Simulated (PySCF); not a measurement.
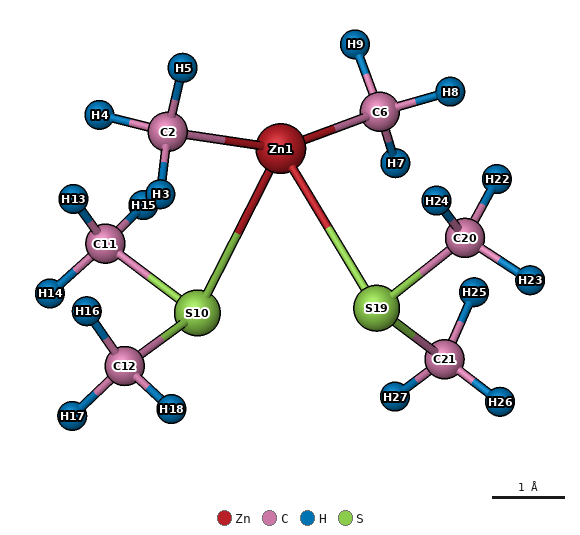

Starting structure of C₆H₁₈S₂Zn. The picture is a ball-and-stick view, seen at a tilt.

The start comes from GFN2-xTB. Its atoms were then displaced at random by about 0.03 Å.

Level of theory: PBE0-D3(BJ)/def2-SVP geometry optimisation, gas phase in PySCF.

```xyz
27

Zn    1.0355   -0.2078    0.7109
C     0.2037   -0.2056    2.6031
H    -0.8570   -0.5833    2.6104
H     0.3057    0.7825    3.0983
H     0.8048   -0.8680    3.2124
C     2.4696   -0.1124   -0.7068
H     2.2239    0.3883   -1.6100
H     2.8548   -1.1063   -1.0110
H     3.3616    0.3961   -0.2638
S    -0.6972    1.9331   -0.4416
C     0.0450    3.2913    0.4847
C    -2.1638    1.7043    0.5532
H     0.1709    3.0141    1.4520
H    -0.6382    4.1712    0.4538
H     0.9964    3.5008   -0.0336
H    -1.8968    1.5573    1.5852
H    -2.8028    2.6186    0.4498
H    -2.7253    0.8537    0.1486
S    -0.9739   -1.8624   -0.6105
C    -0.0331   -3.3257   -0.5713
C    -0.7151   -1.3321   -2.3628
H     1.0966   -3.1587   -0.8421
H    -0.3330   -4.0196   -1.3737
H    -0.0449   -3.7468    0.3974
H     0.4489   -1.2562   -2.4824
H    -1.1142   -2.0398   -3.0032
H    -1.1745   -0.4320   -2.4265
```

Question: What does the optimiser find from here?

Answer: The atom that moves furthest after the best rigid fit is H24 (0.46 Å). Largest moves by element: H 0.46 Å, C 0.28 Å, Zn 0.27 Å, S 0.25 Å. Among the contacts that change: Zn1–S10 2.986 → 2.689 Å, Zn1–S19 2.919 → 2.692 Å, C11–H13 1.014 → 1.100 Å, Zn1–C2 2.067 → 1.988 Å. Bond angles that change, for instance: H22–C20–H23 100.6° → 110.2°, C2–Zn1–C6 158.2° → 151.8°, S19–C21–H25 104.7° → 110.4°. The energy falls by 23.3 kcal/mol in 14 geometry steps.

The structure at the end:

```xyz
27

Zn    0.8275   -0.1040    0.5652
C     0.1547   -0.2931    2.4263
H    -0.8899   -0.6473    2.4716
H     0.1957    0.6566    2.9908
H     0.7596   -1.0118    3.0060
C     2.3045   -0.0035   -0.7622
H     2.0304    0.5678   -1.6665
H     2.6424   -0.9988   -1.1046
H     3.1983    0.4848   -0.3365
S    -0.7896    1.8289   -0.3715
C     0.1377    3.1446    0.4393
C    -2.2103    1.6886    0.7268
H     0.3615    2.8719    1.4814
H    -0.4099    4.0977    0.4048
H     1.0822    3.2505   -0.1120
H    -1.8830    1.4749    1.7537
H    -2.8250    2.5998    0.6951
H    -2.8037    0.8380    0.3641
S    -0.9329   -1.6573   -0.7516
C    -0.0220   -3.1711   -0.3971
C    -0.4554   -1.3701   -2.4650
H     1.0540   -3.0235   -0.5738
H    -0.3942   -4.0105   -1.0022
H    -0.1807   -3.3940    0.6670
H     0.6373   -1.2937   -2.5513
H    -0.8437   -2.1634   -3.1201
H    -0.8980   -0.4079   -2.7571
```

After the run, drawn alike:

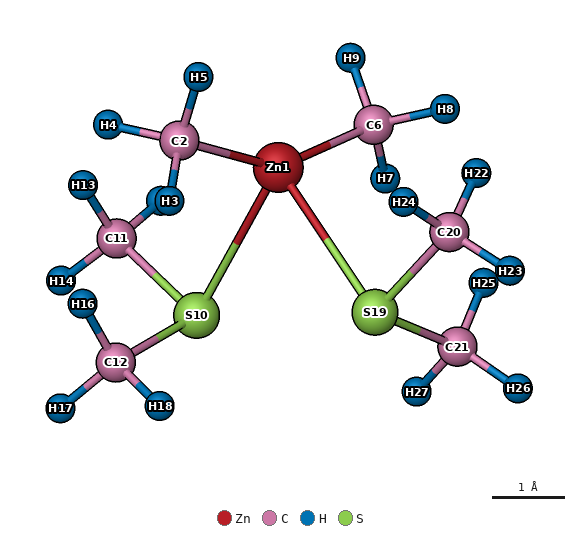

The PBE0-D3(BJ)/def2-SVP geometry optimisation behind this (27 atoms in its input) needed 6.2 min (wall time) on 2 threads of Intel Xeon Platinum 8375C, with a peak memory of 1.7 GiB. The host was shared with other jobs, which can slow a run.
